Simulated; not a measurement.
**Single-point calculation of ReBi**

ReBi (Pm-3m, 2 atoms in the cell), computed with DFT, PBE, dispersion d4, plane waves, PAW, no spin polarisation (unnamed code).

The structure was made by swapping elements on the sites of another compound; it need not be a known phase. Figures and captions count atoms from 1; the log counts them from 0 in places.

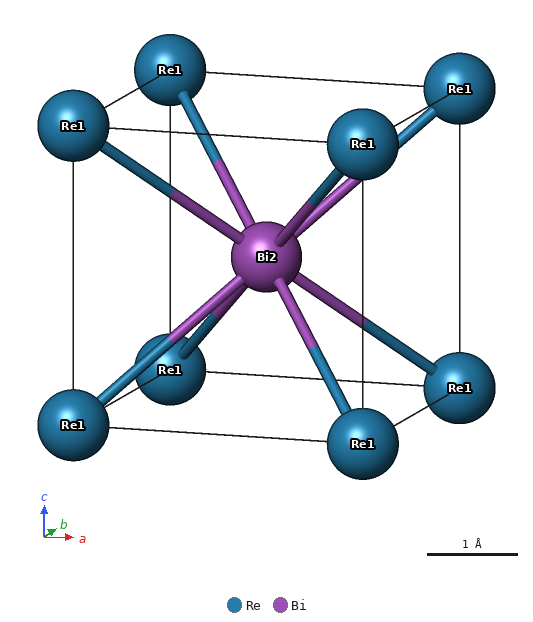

The input geometry (ball-and-stick view of the cell of the calculation, seen slightly off an axis; atoms are numbered from 1 in the order of the input).

Input:
```yaml
crystal:
  lattice:
    - [3.3959537354, 0.0, 0.0]
    - [0.0, 3.3959537354, 0.0]
    - [0.0, 0.0, 3.3959537354]
  atoms:
    - { symbol: Re, position: [0.0, 0.0, 0.0] }
    - { symbol: Bi, position: [0.5, 0.5, 0.5] }
basis:
  ecutwfc: 420
  xc_grid: 1
kpoints:
  mp_grid: { grid: [16, 16, 16] }
hamiltonian:
  xc: pbe
  dispersion: d4
  pseudopotentials: { kind: paw, source: jth }
scf:
  occupations: { method: gaussian, width: 0.1 }
output:
  forces: true
  eigenvalues: true
  stress: true
```

Launch command:
```bash
dft run input.yaml --threads 1 --pin off --max-ram 2560MiB --backend cpu --events-out ev --progress --plain --runs-dir out
```

What the program printed:
```
Warning: basis.ecutwfc = 420 eV is below the records' recommended 1800 eV, and the density's cutoff is lower with it unless basis.ecutrho_ratio is high enough to keep the records' density cutoff: compare with a run at a higher cutoff
Warning: [file] the checks of this Re dataset prove no rule for summing its radial tables, as where they were carried onto another mesh than they were made on, and Gregory's rule is taken, under which a leading mesh point left out moves its sums only by what lay on the interval it spanned. That does not make them correct, and they differ from Quantum ESPRESSO's on this file; a re-export a fraction of a mesh step off can move them. hamiltonian.pseudopotentials.radial_quadrature: simpson_from_first_knot sums it by `pw.x`'s rule; on a PAW file no value gives `pw.x`'s numbers. What more to know: hamiltonian.pseudopotentials.radial_quadrature, in the input reference
Warning: [file] the checks of this Bi dataset prove no rule for summing its radial tables, as where they were carried onto another mesh than they were made on, and Gregory's rule is taken, under which a leading mesh point left out moves its sums only by what lay on the interval it spanned. That does not make them correct, and they differ from Quantum ESPRESSO's on this file; a re-export a fraction of a mesh step off can move them. hamiltonian.pseudopotentials.radial_quadrature: simpson_from_first_knot sums it by `pw.x`'s rule; on a PAW file no value gives `pw.x`'s numbers. What more to know: hamiltonian.pseudopotentials.radial_quadrature, in the input reference
Warning: basis.ecutrho_ratio 4 (ecutrho = 1680 eV, dense FFT grid 24×24×24): the grid does not resolve the core-correction charge of Re (measure 0.40 e/Å^2.5); warned from 0.08. The energy and each atom's force then go with where the atoms sit on the grid: on a 12-atom cubic HfO2 cell under PBE a rigid shift of all atoms moved the force on Hf by 0.18 eV/Å at 0.48, by 0.036 at 0.24 and by 0.007 at 0.11. If this deck is also warned that a cutoff or its ratio is below what is recommended, mend that before anything below. First try basis.xc_grid, which is 1 on this run (the dense grid itself), where it is not refused (2, then 3). Above 1 the core-correction charge is laid on the exchange–correlation grid, and this warning is never given, whether or not the level is enough: its absence clears nothing. Test the level that you keep as below, above all under a meta-GGA. That key's page has a check by the forces of two runs, which can only reject a level. A larger basis.ecutrho_ratio can raise measure and error alike: a --dry-run at basis.xc_grid: 1 prints this line at no cost. To test a result, follow "To test a result" on basis.ecutrho_ratio's page in the input reference, which also says what the measure is; its shift on this grid is (0.005952, 0.011905, 0.017857), in fractions of the lattice vectors of the cell that is solved
Engine: dft, x86_64-unknown-linux-gnu
Pseudopotentials: kind: paw
Pseudopotential: Re, paw, valence charge 15, recommended cutoff 1290 eV (normal), Re.paw
Pseudopotential: Bi, paw, valence charge 15, recommended cutoff 1800 eV (normal), Bi.paw
Functional definition: PBE
  parameter kappa = 0.804
  parameter beta = 0.06672455060314922
  exchange = pbe_x(kappa = kappa, mu = beta*pi^2/3)
  correlation = pbe_c(beta = beta)
Crystal: 2 atoms, lattice volume = 39.164 Å³
Basis set: ecut = 420 eV, 751 PW (Γ)
Bands: 19, of which v1, the nominal top of the filled ones, is band 15 counted from 1 (14 counted from 0)
Symmetry: 48 space group operations
Space group: Pm-3m (ITA 221), of the structure as read, at distance tolerance 3.4e-5 Å
k-points: 165 of 4096
Non-local potential: Re, projectors of the file, l = 0: 2, l = 1: 2, l = 2: 2
Non-local potential: Bi, projectors of the file, l = 0: 2, l = 1: 2, l = 2: 2
PAW form: soft (Blöchl's): semilocal exchange-correlation on the pseudo side does not see the compensation charge
PAW one-centre angular grid: Re, 590 points (default); XC on 96 Gauss nodes
PAW one-centre angular grid: Bi, 590 points (default); XC on 64 Gauss nodes
Initial density: superposition of atomic densities (chi_scale 0.1, normalization cell, long waves kept (reshape's long-wave potential 0.00 eV rms))
Initial wavefunctions: pseudopotential atomic-orbital guess
Functional: x = pbe(κ = 0.804, μ = 0.2195149727645171), c = pbe(β = 0.06672455060314922)
SCF iter   1: F=—  HF=-23155.669460 eV  |F-HF|=—  |Δ(HF+E_count)|=         —  Δρ=4.10e-2  dr2=1.23e0  ethr=3.10e-3  ⟨swp⟩=8.0  Hψ=18740  notcnv=0
preconditioner: auto → none  [metal: Δε(μ)=0.004 eV  Ē_g=15.091 eV  σ=0.100 eV  W_gap=0.02  n_scr=6 (ndim 8)  ℏωp=27.8 eV  f_vac=0.000  D(μ)=1.55/eV (n_scr^D=18)  sad-step TF]
SCF iter   2: F=—  HF=-23155.537128 eV  |F-HF|=—  |Δ(HF+E_count)|=   1.32e-1  Δρ=2.92e-2  dr2=7.07e-1  ethr=3.10e-3  ⟨swp⟩=2.0  Hψ=4776  notcnv=0  defer=4
SCF iter   3: F=—  HF=-23155.363253 eV  |F-HF|=—  |Δ(HF+E_count)|=   1.74e-1  Δρ=4.62e-3  dr2=1.01e-2  ethr=2.36e-3  ⟨swp⟩=2.8  Hψ=4681  notcnv=0  defer=5
SCF iter   4: F=—  HF=-23155.362988 eV  |F-HF|=—  |Δ(HF+E_count)|=   2.64e-4  Δρ=1.38e-3  dr2=4.23e-4  ethr=3.37e-5  ⟨swp⟩=3.1  Hψ=6478  notcnv=0  defer=11
SCF iter   5: F=—  HF=-23155.363057 eV  |F-HF|=—  |Δ(HF+E_count)|=   6.83e-5  Δρ=2.13e-4  dr2=1.16e-5  ethr=1.41e-6  ⟨swp⟩=2.2  Hψ=5012  notcnv=0  defer=11
SCF iter   6: F=—  HF=-23155.363059 eV  |F-HF|=—  |Δ(HF+E_count)|=   1.94e-6  Δρ=7.00e-5  dr2=1.79e-6  ethr=3.86e-8  ⟨swp⟩=3.8  Hψ=6608  notcnv=0  defer=11
SCF iter   7: F=-23155.363059 eV  HF=-23155.363059 eV  |F-HF|=8.93e-9  |Δ(HF+E_count)|=   1.73e-7  Δρ=8.65e-6  dr2=2.59e-8  ethr=3.33e-10  ⟨swp⟩=9.0  Hψ=20353  notcnv=0
SCF 1 converged in 7 iterations: F = -23155.363059 eV  dr2 = 2.59e-8
  greatest PAW one-centre occupation: 0.996 electrons in one spin orbital (limit 2), on the Re atom at site 0 (counted from 0), in its partial waves of l = 0
SCF converged after 7 iterations
Free energy (F): -23155.363059 eV
Harris-Foulkes:  -23155.363059 eV  (|F-HF|=8.93e-9)
Internal energy: -23155.353584 eV  (E = F + TS)
E sigma→0 (E₀):  -23155.358321 eV
Entropy (-TS):   -0.009475 eV (-4.737 meV/atom)
Fermi energy:    18.604324 eV
--- Per-component energies (eV) ---
  E_band       = -130.474794
  E_kinetic    = 626.818296
  E_local      = -2089.172632  (includes V_loc(G=0)·N_el)
  E_nonlocal   = 886.809022
  E_hartree    = 737.433567
  E_xc         = -405.980353
  E_vxc        = -366.339039  (∫ρ·V_xc dr)
  E_paw        = -19437.876793  (= ΣΔE_a)
  E_vpaw       = -663.451020  (= ΣTr[D̂ρ^β])
  E_aug_tail   = 0.000277  (compensation charges beyond the density's cutoff)
  E_ewald      = -3472.022001
  E_disp       = -1.362967  (pairwise vdW)
  E_smearing   = -0.009475  (= −TS)
  E_closure    = -0.000000  (closes the sum)
  Σ components = -23155.363059   (vs F -23155.363059, Δ=0.00e0)
--- Forces (eV/Å), atoms counted from 1 ---
  atom   1  Re    -0.00000000     0.00000000     0.00000000
  atom   2  Bi     0.00000000    -0.00000000     0.00000000
  max |Σ_I F_I| component: 1.79e-29 eV/Å
--- Stress (GPa, compression-positive) ---
       -5.269686       0.000000       0.000000
        0.000000      -5.269686       0.000000
        0.000000      -0.000000      -5.269686
  P = ⅓ Tr σ = -5.2697 GPa (-52.697 kbar)
--- Band table (eV; the first three rows and the last of 165) ---
  k-point 0: bands = ["-61.1672", "-23.0033", "-23.0033", "-23.0033", "-4.4062", "-4.4062", "-4.1857", "-4.1857", "-4.1857", "4.3801", "15.7214", "15.7214", "18.7885", "18.7885", "18.7885", "19.5092", "19.5092", "19.5092", "21.3405"]
  k-point 1: bands = ["-61.1670", "-23.0058", "-23.0028", "-23.0028", "-4.4054", "-4.3984", "-4.1872", "-4.1872", "-4.1853", "4.4352", "15.6590", "15.7294", "18.4104", "18.4104", "18.7850", "18.9528", "19.9493", "19.9493", "21.9674"]
  k-point 2: bands = ["-61.1671", "-23.0155", "-23.0028", "-23.0028", "-4.4039", "-4.3768", "-4.1936", "-4.1936", "-4.1842", "4.5991", "15.3580", "15.7522", "17.8717", "17.8717", "18.2478", "18.7752", "20.6750", "20.6750", "22.9654"]
  k-point 164: bands = ["-61.1603", "-23.0612", "-23.0612", "-23.0612", "-4.2967", "-4.2967", "-4.2967", "-4.0751", "-4.0751", "9.7619", "12.9620", "12.9620", "12.9620", "20.0415", "20.0415", "21.0963", "21.0963", "21.0963", "22.0094"]
```

Results in brief:

```json
{"quantity": "outcome", "value": "converged"}
{"quantity": "space group (tolerance 0.01 Å)", "value": "Pm-3m (221)"}
{"quantity": "electrons treated", "value": "30"}
{"quantity": "free energy", "value": "−23155.3631 eV"}
{"quantity": "Fermi energy", "value": "18.604 eV"}
{"quantity": "gap on the k-point mesh", "value": "none (metallic)"}
{"quantity": "pressure", "value": "−5.27 GPa"}
{"quantity": "largest force (length of the vector)", "value": "under 0.001 eV/Å"}
{"quantity": "hardware", "value": "1 thread of Intel Xeon (Granite Rapids), 192 GiB of memory available, shared host"}
{"quantity": "wall time", "value": "2.9 s"}
{"quantity": "peak memory", "value": "0.4 GiB"}
```

Notes:

Settings chosen away from the usual ones: hamiltonian.dispersion set to d4; basis.xc_grid set to 1; hamiltonian.pseudopotentials set to {"kind": "paw", "source": "jth"}. These settings are looser than, or depart from, a standard set-up, so the numbers are not reference values for this system. Notes on the run: the cutoff is below the recommended one. Spin–orbit coupling is left out, which matters for Bi and Re.
